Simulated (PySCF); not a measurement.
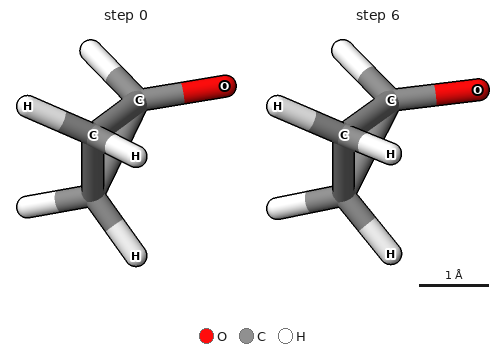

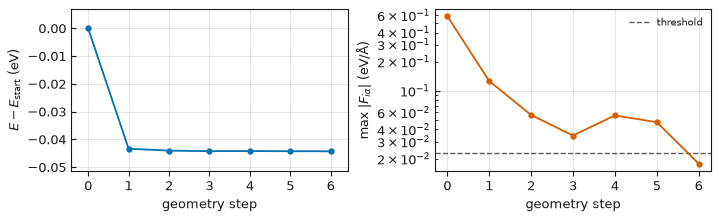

First and last geometry of a relaxation of C3H5O (charge −1), with the history of the run. The picture is a stick view, seen from a free direction.

The start comes from GFN2-xTB.

Theory: PySCF, PBE0-D3(BJ)/def2-SVP geometry optimisation, gas phase. 

**What do the curves and the structures tell?**

It converged. The energy falls by 0.044 eV in 6 geometry steps. Largest force component: 0.59 eV/Å at the start, 0.018 eV/Å at the end. The O atom moves most after the best rigid fit: 0.066 Å. Largest moves by element: O 0.066 Å, H 0.060 Å, C 0.020 Å. Among the contacts that change: C–H 1.084 → 1.097 Å, C–C 1.541 → 1.552 Å, C–H 1.135 → 1.140 Å. Among the angles between lasting bonds that change: C–C–H 118.6° → 114.3°, O–C–H 116.8° → 120.0°. The run took roughly 30 core-seconds on a shared host.

| step | E − E(0), eV | largest force component, eV/Å |
| --- | --- | --- |
| 0 | 0.0000 | 0.5901 |
| 1 | -0.0433 | 0.1264 |
| 2 | -0.0440 | 0.0565 |
| 3 | -0.0442 | 0.0347 |
| 4 | -0.0442 | 0.0558 |
| 5 | -0.0442 | 0.0476 |
| 6 | -0.0443 | 0.0178 |

Limits of the set-up: the basis has no diffuse functions, which an anion needs.
